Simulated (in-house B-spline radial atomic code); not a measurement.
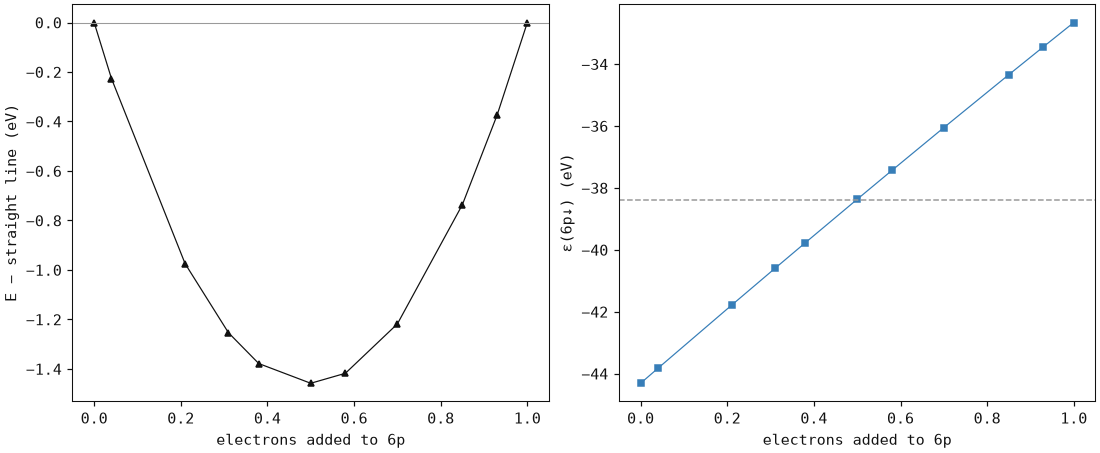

The calculation used an in-house B-spline radial code at this level: scalar-relativistic (spin-free one-electron X2C) LDA (Slater, VWN5), spin-polarised, spherical fractional occupations, Fermi nucleus, basis-set limit. The occupation of the 6p shell is varied from Md²⁺ ([Xe] 4f14 5d10 5f13 6s2 6p5 7s1 (high spin)) to Md⁺ ([Rn] 5f13 7s1 (high spin)), with spherical fractional occupations. The plot shows the total energy less the straight line between the end points, and the eigenvalue of 6p↓ (the dashed line is minus the energy to take the whole electron out).

> Describe the curve.

The curve is convex (below the straight line), with the largest deviation among the points computed, −1.46 eV, at 0.5. The end points differ by 38.4 eV, the energy to take the electron out. The eigenvalue, which is the slope of the energy (Janak's theorem), moves from −44.3 eV at 0 to −32.7 eV at 1; for a straight line it would stay constant, and a parabola would sag by an eighth of this change, scaled to a whole electron, 1.46 eV. Convexity is the mark of the delocalisation error, which puts fractional charges too low; for p, d and f shells the spherical spreading of the fraction adds to it. The shell lies under occupied ones, so the straight line is a guide here rather than an exact condition.

Time and hardware: 11 timed runs behind this took 0.21 to 0.24 s of wall time each (median 0.22 s), on one thread (processor not recorded).
